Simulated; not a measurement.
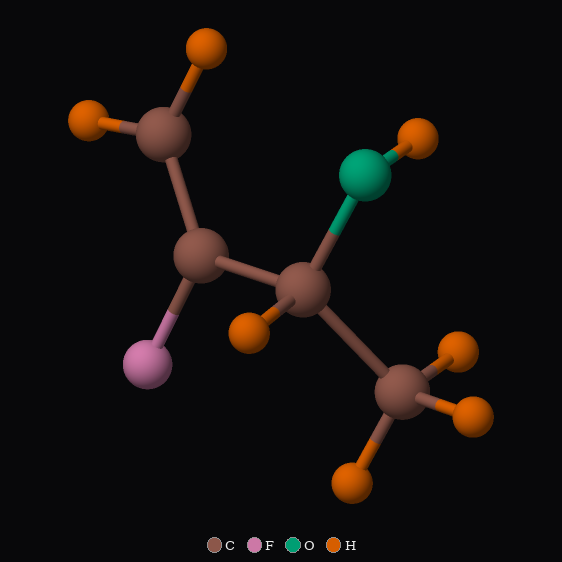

Source: calculation with the program.

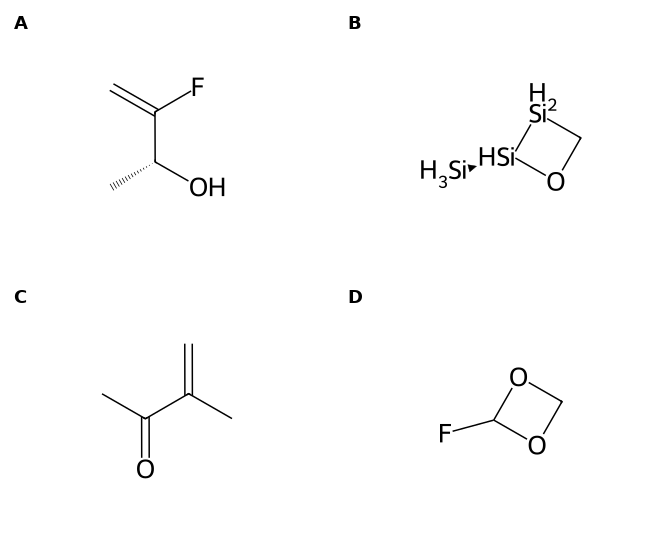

Question: The first picture shows one of the molecules drawn in the second. Which?

Answer: A, `C=C(F)[C@@H](C)O`.

Cost: 4 timed runs behind this (inputs of 8 to 14 atoms) needed 9.5 to 49 s of wall time each, on 2 to 4 threads of Arm Neoverse V1. The hosts were shared, and the program was a development build.
